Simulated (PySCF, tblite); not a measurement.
# C₅H₇NSeSi: geometry, infrared bands and NMR shifts

Wanted: the infrared bands and NMR shifts of C₅H₇NSeSi (`C#CC[Si@](C)([SeH])C#N`), by calculation.

Computed with tblite 0.8.0 and PySCF 2.14.0, with density-fitted response routines of our own, on a single molecule in the gas phase. Atoms are numbered from 0 throughout.

### 1 The starting structure

15 atoms, charge 0, multiplicity 1; geometry from: force field or distance geometry start.

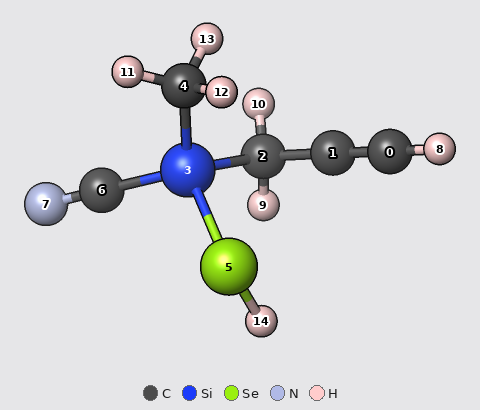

The starting geometry (carbon dark grey, silicon blue, selenium green, nitrogen light blue, hydrogen pink), atoms numbered; sticks join atoms by distance.

### 2 Optimising the geometry with GFN2-xTB

What the job is given:

```
{"job": {"kind": "relax", "xc": "GFN2-xTB", "basis": "xTB"}, "charge": 0, "multiplicity": 1}
C      2.120000     1.597600    -1.036000
C      1.291300     0.708800    -1.146600
C      0.302100    -0.382300    -1.243400
Si    -0.501500    -0.567500     0.446500
C     -1.457100     0.994300     0.776500
Se     1.300700    -0.683700     1.877000
C     -1.525300    -2.041500     0.548200
N     -2.179000    -2.993900     0.629200
H      2.824600     2.383300    -0.956100
H      0.822100    -1.314600    -1.435200
H     -0.415100    -0.076100    -2.018900
H     -2.382400     0.805100     1.332800
H     -0.789700     1.731600     1.270100
H     -1.728000     1.454600    -0.224100
H      2.312700    -1.607800     1.157800
```

On the command line:

```sh
OMP_NUM_THREADS=1 python probes_run.py task.json out
```

One launch serves the whole session: the jobs run in the order shown.

The log of the run:

```text
step      E/eV     max force
  0    -597.68632    3.369
  1    -597.59532    8.580
  2    -597.94454    1.113
  3    -597.95007    2.912
  4    -598.01229    0.595
  5    -598.03625    0.521
  6    -598.06789    0.851
  7    -598.08923    0.600
  8    -598.09950    0.272
  9    -598.10689    0.222
 10    -598.11431    0.396
 11    -598.12117    0.354
 12    -598.12711    0.194
 13    -598.13085    0.129
 14    -598.13301    0.134
 15    -598.13509    0.146
 16    -598.13741    0.156
 17    -598.13963    0.139
 18    -598.14151    0.114
 19    -598.14308    0.100
 20    -598.14456    0.122
 21    -598.14582    0.122
 22    -598.14682    0.076
 23    -598.14786    0.105
 24    -598.14935    0.140
 25    -598.15149    0.181
 26    -598.15397    0.183
 27    -598.15617    0.106
 28    -598.15789    0.105
 29    -598.15936    0.102
 30    -598.16064    0.123
 31    -598.16159    0.089
 32    -598.16225    0.067
 33    -598.16284    0.068
 34    -598.16357    0.123
 35    -598.16457    0.155
 36    -598.16588    0.158
 37    -598.16734    0.130
 38    -598.16853    0.087
 39    -598.16935    0.074
 40    -598.17009    0.075
 41    -598.17099    0.107
 42    -598.17203    0.122
 43    -598.17288    0.094
 44    -598.17331    0.052
 45    -598.17354    0.042
 46    -598.17379    0.056
 47    -598.17420    0.071
 48    -598.17473    0.096
 49    -598.17524    0.088
 50    -598.17567    0.063
 51    -598.17611    0.064
 52    -598.17665    0.092
 53    -598.17719    0.086
 54    -598.17754    0.046
 55    -598.17773    0.030
 56    -598.17789    0.061
 57    -598.17808    0.062
 58    -598.17826    0.072
 59    -598.17839    0.024
 60    -598.17845    0.021
 61    -598.17849    0.026
 62    -598.17856    0.035
 63    -598.17868    0.047
 64    -598.17891    0.070
 65    -598.17928    0.090
 66    -598.17977    0.085
 67    -598.18034    0.080
 68    -598.18105    0.088
 69    -598.18213    0.115
 70    -598.18317    0.156
 71    -598.18494    0.155
 72    -598.18662    0.104
 73    -598.18833    0.152
 74    -598.18910    0.170
 75    -598.19077    0.118
 76    -598.19239    0.091
 77    -598.19357    0.085
 78    -598.19407    0.116
 79    -598.19458    0.124
 80    -598.19547    0.074
 81    -598.19618    0.091
 82    -598.19686    0.073
 83    -598.19728    0.053
 84    -598.19801    0.063
 85    -598.19913    0.109
 86    -598.20080    0.118
 87    -598.19898    0.240
 88    -598.20189    0.050
 89    -598.20217    0.036
 90    -598.20257    0.044
 91    -598.20277    0.049
 92    -598.20319    0.036
 93    -598.20340    0.039
 94    -598.20363    0.049
 95    -598.20405    0.088
 96    -598.20458    0.099
 97    -598.20502    0.067
 98    -598.20529    0.065
 99    -598.20551    0.067
100    -598.20572    0.061
101    -598.20601    0.043
102    -598.20623    0.050
103    -598.20645    0.047
104    -598.20661    0.047
105    -598.20671    0.026
106    -598.20675    0.057
107    -598.20681    0.018
108    -598.20687    0.031
109    -598.20697    0.043
110    -598.20715    0.046
111    -598.20737    0.046
112    -598.20763    0.054
113    -598.20796    0.055
114    -598.20841    0.057
115    -598.20898    0.048
116    -598.20942    0.036
117    -598.20964    0.030
118    -598.20976    0.035
119    -598.20987    0.039
120    -598.21003    0.033
121    -598.21038    0.042
122    -598.21063    0.041
123    -598.21083    0.032
124    -598.21094    0.021
125    -598.21107    0.036
126    -598.21125    0.042
127    -598.21154    0.041
128    -598.21175    0.031
129    -598.21190    0.030
130    -598.21207    0.040
131    -598.21226    0.053
132    -598.21245    0.046
133    -598.21259    0.023
134    -598.21267    0.022
135    -598.21271    0.027
136    -598.21276    0.026
137    -598.21282    0.015
138    -598.21289    0.018
139    -598.21294    0.022
140    -598.21297    0.018
141    -598.21299    0.011
142    -598.21301    0.013
143    -598.21304    0.024
144    -598.21309    0.036
145    -598.21317    0.036
146    -598.21327    0.027
147    -598.21338    0.025
148    -598.21347    0.026
149    -598.21353    0.029
150    -598.21359    0.018
151    -598.21363    0.012
152    -598.21367    0.017
153    -598.21369    0.021
154    -598.21371    0.014
155    -598.21372    0.007
```

Along the way: (not every step is listed) (the energy doesn't fall at every step)

| step | energy from step 0 (eV) | largest force (eV/Å) |
| --- | --- | --- |
| 0 | 0.0000 | 3.3688 |
| 1 | 0.0910 | 8.5799 |
| 2 | -0.2582 | 1.1129 |
| 3 | -0.2637 | 2.9116 |
| 4 | -0.3260 | 0.5950 |
| 5 | -0.3499 | 0.5212 |
| 6 | -0.3816 | 0.8513 |
| 7 | -0.4029 | 0.5995 |
| 8 | -0.4132 | 0.2719 |
| 22 | -0.4605 | 0.0761 |
| 36 | -0.4796 | 0.1582 |
| 50 | -0.4893 | 0.0628 |
| 64 | -0.4926 | 0.0698 |
| 78 | -0.5077 | 0.1162 |
| 92 | -0.5169 | 0.0362 |
| 106 | -0.5204 | 0.0569 |
| 120 | -0.5237 | 0.0328 |
| 134 | -0.5263 | 0.0225 |
| 148 | -0.5272 | 0.0258 |
| 150 | -0.5273 | 0.0177 |
| 151 | -0.5273 | 0.0122 |
| 152 | -0.5273 | 0.0165 |
| 153 | -0.5274 | 0.0206 |
| 154 | -0.5274 | 0.0142 |
| 155 | -0.5274 | 0.0067 |

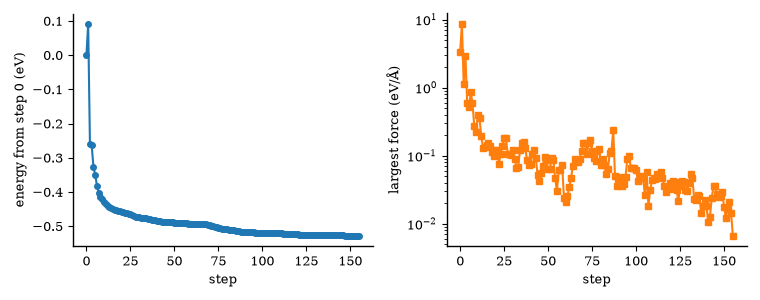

Energy and largest force along the relaxation.

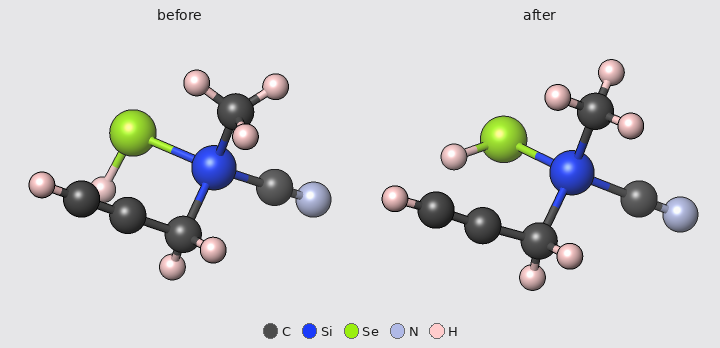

The geometry before (left) and after (right).

Distances of close pairs at the start and the end, largest changes first:

| bond | before (Å) | after (Å) | change (Å) |
| --- | --- | --- | --- |
| Se5–H14 | 1.548 | 1.437 | -0.111 |
| Si3–C6 | 1.798 | 1.874 | +0.076 |
| C4–H13 | 1.134 | 1.086 | -0.048 |
| C2–Si3 | 1.880 | 1.923 | +0.043 |
| Si3–C4 | 1.860 | 1.901 | +0.041 |
| C1–C2 | 1.476 | 1.441 | -0.035 |
| C4–H12 | 1.110 | 1.087 | -0.023 |
| C0–C1 | 1.220 | 1.198 | -0.022 |

The end geometry stands in the next job.

### 3 Harmonic vibrations with GFN2-xTB

What the job is given:

```
{"job": {"kind": "ir", "xc": "GFN2-xTB", "basis": "xTB"}, "charge": 0, "multiplicity": 1}
C      2.284231     1.415387    -1.090031
C      1.428828     0.587206    -1.220890
C      0.390904    -0.410138    -1.287413
Si    -0.467484    -0.585467     0.424615
C     -1.470262     0.957573     0.902913
Se     1.135134    -1.099774     2.006012
C     -1.623248    -2.056198     0.317049
N     -2.340358    -2.945993     0.257635
H      3.039858     2.140613    -1.036038
H      0.829268    -1.363659    -1.590495
H     -0.340534    -0.123186    -2.044233
H     -1.894076     0.849835     1.897593
H     -0.831670     1.837153     0.905466
H     -2.286310     1.135236     0.208754
H      2.141305    -0.330599     1.327152
```

The log of the run:

```text
mode    cm-1     km/mol
  1      26.7      0.82
  2      63.9      4.28
  3      73.5      5.78
  4      99.7      0.19
  5     108.7      4.51
  6     129.5      1.68
  7     134.7     20.91
  8     148.3      8.94
  9     183.7      3.41
 10     288.6      0.15
 11     290.7      8.13
 12     324.5      5.38
 13     352.1     35.67
 14     385.1     11.94
 15     586.8     41.63
 16     603.5     37.03
 17     638.2     38.26
 18     646.8     24.94
 19     699.6     19.62
 20     740.6      7.59
 21     785.7    117.65
 22     821.0    128.63
 23     827.7    113.38
 24    1007.2     19.28
 25    1102.2      9.15
 26    1192.7     26.82
 27    1360.6     16.19
 28    1418.7      4.95
 29    1459.1      1.75
 30    1461.7      1.49
 31    2076.3    242.00
 32    2283.9     16.00
 33    2351.0     40.15
 34    2959.7     19.62
 35    2975.9     12.70
 36    3033.1      9.76
 37    3038.1      7.67
 38    3041.2     19.25
 39    3400.0      7.74
```

The strongest bands and the atoms that carry them (share of the mass-weighted mode):

| cm⁻¹ | km/mol | atoms |
| --- | --- | --- |
| 587 | 41.6 | H14 40 %, Si3 19 %, N7 17 %, C6 11 % |
| 604 | 37.0 | H14 35 %, H8 26 %, C2 14 % |
| 638 | 38.3 | H8 74 %, C0 11 % |
| 786 | 117.7 | Si3 31 %, C4 19 %, H9 16 %, C2 15 % |
| 821 | 128.6 | H13 38 %, H12 30 %, C4 16 % |
| 828 | 113.4 | H11 39 %, H12 19 %, C4 15 % |
| 2076 | 242.0 | H14 99 % |
| 2351 | 40.1 | C6 57 %, N7 42 % |

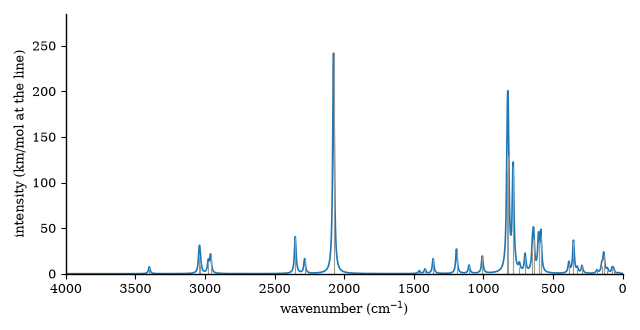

The infrared spectrum from these modes, unscaled. Lines are broadened to a width of 14 cm⁻¹ (Lorentzian).

### 4 Nuclear shieldings: PBE0/pcSseg-1

Same as in step 3 but for these lines:

```diff
@@ -1,2 +1,2 @@
-{"job": {"kind": "ir", "xc": "GFN2-xTB", "basis": "xTB"}, "charge": 0, "multiplicity": 1}
+{"job": {"kind": "nmr", "xc": "PBE0", "basis": "pcSseg-1"}, "charge": 0, "multiplicity": 1}
 C      2.284231     1.415387    -1.090031
```

Level: GIAO PBE0/pcSseg-1 NMR shielding, non-relativistic, gas phase.

The log of the run:

```text
coarse grid: 62072 points
cycle   1  E = -2939.4238544235  dE = -1.530e-01  |g| = 8.474e-01  |ddm| = 3.937e+00
cycle   2  E = -2939.3153692809  dE =  1.085e-01  |g| = 9.539e-01  |ddm| = 1.238e+00
cycle   3  E = -2939.4602613123  dE = -1.449e-01  |g| = 4.988e-01  |ddm| = 9.039e-01
cycle   4  E = -2939.5129558175  dE = -5.269e-02  |g| = 7.563e-02  |ddm| = 2.946e-01
cycle   5  E = -2939.5141573237  dE = -1.202e-03  |g| = 1.738e-02  |ddm| = 7.526e-02
cycle   6  E = -2939.5142309657  dE = -7.364e-05  |g| = 5.303e-03  |ddm| = 2.131e-02
cycle   7  E = -2939.5142359422  dE = -4.977e-06  |g| = 3.043e-03  |ddm| = 5.872e-03
final grid: 129640 points
cycle   8  E = -2939.5142371735  dE =  8.445e-06  |g| = 6.588e-03  |ddm| = 7.641e-03
cycle   9  E = -2939.5141952494  dE =  4.192e-05  |g| = 1.455e-02  |ddm| = 1.427e-02
cycle  10  E = -2939.5142479871  dE = -5.274e-05  |g| = 2.739e-04  |ddm| = 9.801e-03
cycle  11  E = -2939.5142480086  dE = -2.155e-08  |g| = 3.705e-05  |ddm| = 3.375e-04
cycle  12  E = -2939.5142480087  dE = -1.382e-10  |g| = 2.366e-05  |ddm| = 3.486e-05
converged SCF energy = -2939.5142480087

GIAO shielding tensors (ppm)
atom      isotropic    diamagn.    paramagn.     s11        s22        s33       span
  0 C      109.395     257.645    -148.250     34.125     37.296    256.763    222.639
  1 C      103.315     263.657    -160.341      6.609     12.646    290.691    284.082
  2 C      175.558     255.506     -79.948    164.671    179.602    182.401     17.730
  3 Si     354.049     878.397    -524.348    282.336    372.362    407.449    125.113
  4 C      181.648     254.689     -73.041    169.578    177.644    197.722     28.144
  5 Se    2205.736    3001.648    -795.912   2021.953   2118.073   2477.182    455.230
  6 C       62.213     262.543    -200.331    -53.745    -50.652    291.036    344.781
  7 N      -97.217     337.009    -434.226   -297.226   -278.921    284.496    581.722
  8 H       30.258      34.012      -3.754     24.413     25.140     41.221     16.808
  9 H       29.543      28.100       1.443     24.992     27.743     35.895     10.903
 10 H       29.637      29.282       0.355     24.316     28.017     36.578     12.262
 11 H       30.890      28.901       1.989     26.358     28.796     37.515     11.157
 12 H       30.745      31.696      -0.950     26.302     29.520     36.415     10.113
 13 H       31.185      30.131       1.054     26.465     27.736     39.354     12.890
 14 H       30.225      31.689      -1.464     18.820     26.189     45.664     26.844
```

Run time: 56 s. Hardware: 1 thread of Arm Neoverse V1, shared host; peak memory 1 GiB.

The references, computed at this level on geometries of the same kind, shield at (ppm): ¹H TMS 31.72, ¹³C TMS 186.9, ²⁹Si TMS 349.2, ¹⁵N NH3 267.7, ⁷⁷Se Me2Se 1758. Their shielding less the atom's gives the shift. The references are single molecules in the gas phase, so shifts against H2O, NH3, PH3, H3PO4 or CFCl3 are not on the usual liquid scales and can be off by tens of ppm. Atoms listed in one row are averaged.

| atoms | environment | σ (ppm) | δ (ppm) |
| --- | --- | --- | --- |
| C6 | nitrile carbon | 62.2 | 124.7 |
| C1 | alkyne carbon | 103.3 | 83.6 |
| C0 | terminal alkyne carbon | 109.4 | 77.5 |
| C2 | propargylic sp3 CH2 bonded to Si | 175.6 | 11.4 |
| C4 | methyl carbon bonded to Si | 181.6 | 5.3 |
| H9 | hydrogen on a propargylic sp3 CH2 bonded to Si | 29.54 | 2.17 |
| H10 | hydrogen on a propargylic sp3 CH2 bonded to Si | 29.64 | 2.08 |
| H14 | hydrogen on a selenium bonded to Si | 30.22 | 1.49 |
| H8 | hydrogen on a terminal alkyne carbon | 30.26 | 1.46 |
| H11, H12, H13 | hydrogen on a methyl carbon bonded to Si | 30.94 | 0.78 |
| Si3 | silicon bonded to 3 C, Se | 354.0 | -4.9 |
| Se5 | selenium bonded to Si, H | 2206 | -447 |
| N7 | nitrile nitrogen | -97.2 | 364.9 |

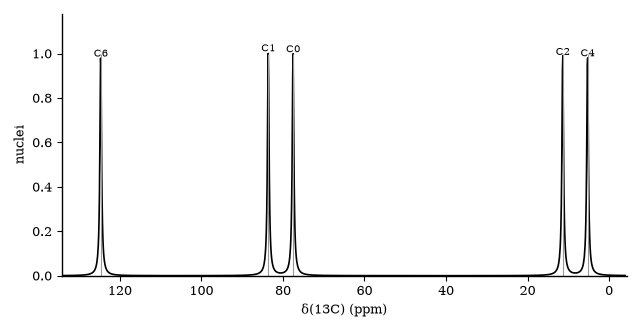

¹³C lines at the computed shifts, without couplings. Lines are broadened to a width of 0.48 ppm (Lorentzian).

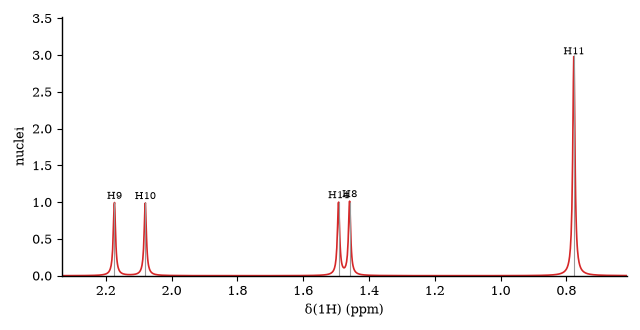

¹H lines at the computed shifts, without couplings. Lines are broadened to a width of 0.01 ppm (Lorentzian).

The run also stored atomic charges by several schemes (e):

| atoms | Mulliken | IAO | Hirshfeld | ESP fit |
| --- | --- | --- | --- | --- |
| C0 | -0.34 | -0.26 | -0.12 | -0.59 |
| C1 | 0.10 | -0.03 | -0.04 | 0.37 |
| C2 | -0.44 | -0.55 | -0.14 | -0.97 |
| Si3 | 1.02 | 0.94 | 0.40 | 0.41 |
| C4 | -0.59 | -0.72 | -0.21 | -0.58 |
| Se5 | -0.40 | -0.21 | -0.08 | -0.25 |
| C6 | -0.21 | -0.16 | -0.04 | 0.35 |
| N7 | -0.20 | -0.19 | -0.19 | -0.44 |

IAO charges:

C0 -0.26; C1 -0.03; C2 -0.55; Si3 0.94; C4 -0.72; Se5 -0.21; C6 -0.16; N7 -0.19; H8 0.20; H9 0.19; H10 0.19; H11 0.17; H12 0.17; H13 0.17; H14 0.08

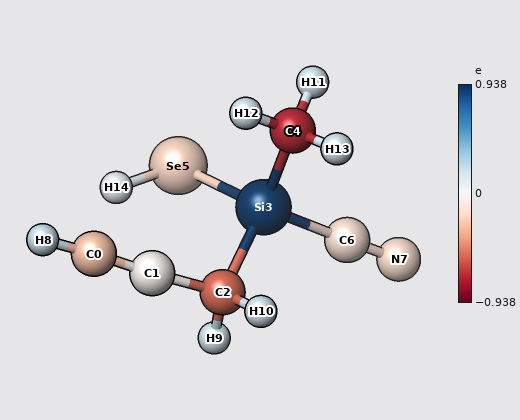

IAO charges, as colours on the atoms.

Mayer bond orders: C0–C1 2.54, C1–C2 1.12, C2–Si3 0.88, Si3–C4 1.00, Si3–Se5 1.02, Si3–C6 0.80, C6–N7 2.92.

### 5 Results

```
                                                              quantity                             value
                             strongest single infrared mode (GFN2-xTB)             2076 cm⁻¹, 242 km/mol
                                          zero-point energy (GFN2-xTB)                     61.6 kcal/mol
                                ¹³C shifts against TMS (PBE0/pcSseg-1)  124.7, 83.6, 77.5, 11.4, 5.3 ppm
¹H shifts against TMS (PBE0/pcSseg-1, means over atoms taken as alike)  2.17, 2.08, 1.49, 1.46, 0.78 ppm
                               ²⁹Si shifts against TMS (PBE0/pcSseg-1)                          -4.9 ppm
                             ⁷⁷Se shifts against Me2Se (PBE0/pcSseg-1)                          -447 ppm
                                ¹⁵N shifts against NH3 (PBE0/pcSseg-1)                         364.9 ppm
```

What this shows: Over 155 steps the energy fell by 0.527 eV; of the close pairs, Se5–H14 changed most, 1.548 to 1.437 Å. All 39 modes are real, so the xTB geometry is a minimum. The strongest single mode, at 2076 cm⁻¹, moves mainly H14. GFN2-xTB is a fitted tight-binding method: band positions and strengths are rough. Its intensities can rank the bands wrongly. The most deshielded carbon is C6 (nitrile carbon), at 124.7 ppm: C≡N carbons fall here, among the sp2 signals but without a proton. At PBE0/pcSseg-1: The largest span, 582 ppm, is at N7, where the paramagnetic term is -434 ppm. Spin-orbit coupling is left out, which matters for shieldings and couplings at and beside the heavy atoms.
